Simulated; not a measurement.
**C$_{2}$H$_{6}$Al: frequency calculation**

C$_{2}$H$_{6}$Al, multiplicity 2, SMILES [CH3][Al][CH3], computed with HF/3-21G, UHF.

The geometry was optimised with HF/3-21G. Figures and captions count atoms from 1; the log counts them from 0 in places.

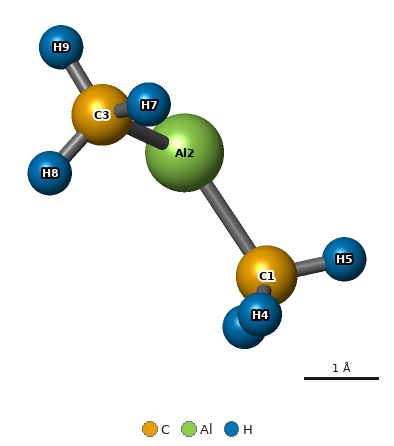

Figure 1. The input geometry (ball-and-stick view, seen at an oblique angle; atoms are numbered from 1 in the order of the input). Sticks mark near contacts. Bond lengths as drawn: Al–C 2.01 Å and C–H 1.09 Å.

## The input
```yaml
crystal:
  periodic: [false, false, false]
  atoms:
    - {symbol: C, position_ang: [-0.836579, 1.161854, -0.969496]}
    - {symbol: Al, position_ang: [0.723887, 0.698737, 0.209698]}
    - {symbol: C, position_ang: [0.888717, -1.149749, 0.978761]}
    - {symbol: H, position_ang: [-1.503025, 0.314444, -1.111724]}
    - {symbol: H, position_ang: [-0.496215, 1.494167, -1.948818]}
    - {symbol: H, position_ang: [-1.414436, 1.979609, -0.541783]}
    - {symbol: H, position_ang: [0.943743, -1.891075, 0.181477]}
    - {symbol: H, position_ang: [0.013443, -1.392267, 1.581412]}
    - {symbol: H, position_ang: [1.769065, -1.262021, 1.603374]}
basis:
  gaussian:
    orbitals: 3-21G.json
magnetization:
  spin_polarized: true
  initial_magnetization: 1
hamiltonian:
  xc: hf
phonons:
  temperatures: {t_min: 298.15, t_max: 298.15, t_step: 1}
```

Run as:
```bash
dft run input.yaml --threads 1 --pin off --max-ram 3480MiB --events-out events.jsonl --progress --plain --runs-dir runs
```

## The program's output
```
Functional definition: HF
  name "HF"
  exchange = exact_x
  correlation = 0
561 factors; integrals over basis functions are off by at most 5.5e-4 eV
mean field evaluation 1: about -8688.2505 eV, gradient 1.9e1 eV
mean field evaluation 2: about -8688.2455 eV, gradient 1.9e1 eV
mean field evaluation 4: about -8690.3541 eV, gradient 1.7e0 eV
mean field evaluation 8: about -8690.4217 eV, gradient 3.5e-4 eV
mean field -8690.42152091 eV, -319.3671003141 hartree, gradient 2.6e-5 eV, S^2 0.752329; 0 other end points of the search recorded, 0 dependent functions left out
the calculation of the forces begins
reference -8690.42152091 eV, -319.3671003141 hartree; 16, 15 occupied and 27, 28 virtual orbitals, 561 factors
these checks for a lower state are left out or cut short: stability, starts, cluster_reference, orbital_swaps, neighbouring_geometries, increment
561 factors; integrals over basis functions are off by at most 5.5e-4 eV
mean field evaluation 16: about -8690.4214 eV, gradient 2.7e-5 eV
mean field -8690.42138870 eV, -319.3670954557 hartree, gradient 1.3e-6 eV, S^2 0.752317; 0 other end points of the search recorded, 0 dependent functions left out
[... from here on the field's lines of each further geometry are left out, up to the last ...]
the calculation of the forces begins
reference -8690.42146943 eV, -319.3670984224 hartree; 16, 15 occupied and 27, 28 virtual orbitals, 561 factors
these checks for a lower state are left out or cut short: stability, starts, cluster_reference, orbital_swaps, neighbouring_geometries, increment
561 factors; integrals over basis functions are off by at most 5.5e-4 eV
mean field evaluation 352: about -8690.4258 eV, gradient 3.0e-5 eV
mean field -8690.42147606 eV, -319.3670986658 hartree, gradient 1.0e-6 eV, S^2 0.752328; 0 other end points of the search recorded, 0 dependent functions left out
the calculation of the forces begins
reference -8690.42147606 eV, -319.3670986658 hartree; 16, 15 occupied and 27, 28 virtual orbitals, 561 factors
WARN: phonons: modes at or below zero, which the zero-point energy, F, S and C_V leave out: 1, the lowest at -34.76 cm⁻¹. A minimum has none, and a first-order saddle one
Total energy: -8690.42152091 eV, -319.3671003141 hartree
Atom 0 at    -0.836579     1.161854    -0.969496 Å, force    -0.000495    -0.000690    -0.000343 eV/Å
Atom 1 at     0.723887     0.698737     0.209698 Å, force     0.000745     0.001014     0.000176 eV/Å
Atom 2 at     0.888717    -1.149749     0.978761 Å, force    -0.000422    -0.001091    -0.000000 eV/Å
Atom 3 at    -1.503025     0.314444    -1.111724 Å, force    -0.000636    -0.000644    -0.000206 eV/Å
Atom 4 at    -0.496215     1.494167    -1.948818 Å, force     0.000677    -0.000093     0.001206 eV/Å
Atom 5 at    -1.414436     1.979609    -0.541783 Å, force     0.001160    -0.000448     0.000382 eV/Å
Atom 6 at     0.943743    -1.891075     0.181477 Å, force     0.000341     0.000099    -0.000395 eV/Å
Atom 7 at     0.013443    -1.392267     1.581412 Å, force    -0.000114     0.000410     0.000522 eV/Å
Atom 8 at     1.769065    -1.262021     1.603374 Å, force    -0.001257     0.001442    -0.001341 eV/Å
Dipole moment:     0.012901     0.014296     0.003262 e Å
Vibrations: -34.76 46.58 177.57 577.80 676.03 681.56 724.53 735.11 865.08 1407.30 1415.82 1622.48 1626.27 1630.14 1632.64 3146.84 3153.34 3202.91 3214.37 3229.77 3244.74 cm⁻¹, zero-point energy 2.046415 eV
```

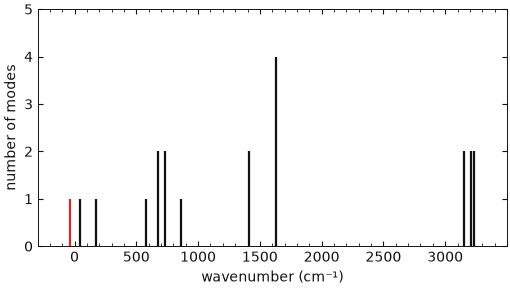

Figure 2. Harmonic vibrational wavenumbers from the force constants; neighbouring modes closer than 15 cm⁻¹ are counted in one stick, and imaginary ones are drawn at negative wavenumbers. 21 modes from 35i to 3245 cm⁻¹, 1 imaginary beyond 8i (35i cm⁻¹): not a clean minimum; so soft a mode can be a shallow saddle, an incomplete relaxation or noise of the force constants.

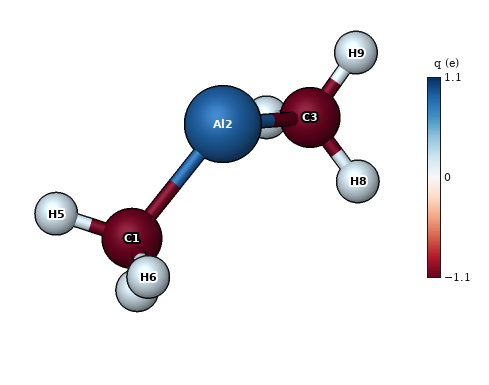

Figure 3. Mulliken charges, as the colour of each atom (ball-and-stick view, seen at a tilt; atoms are numbered from 1 in the order of the input; Mulliken charges depend strongly on the basis). By element: C −1.07, Al +0.89 and H +0.21 e.

## Results in brief

- outcome: converged
- total energy: −319.367100 hartree
- basis functions: 43
- largest force: 0.002 eV/Å
- ⟨S²⟩: 0.752
- zero-point energy: 0.075204 hartree
- dipole moment: 0.09 D
- wavenumbers, lowest and highest: 35i and 3245 cm⁻¹
- hardware: 1 thread of Arm Neoverse V2, 24 GiB of memory available, shared host
- wall time: 14 s
- peak memory: 0.092 GiB
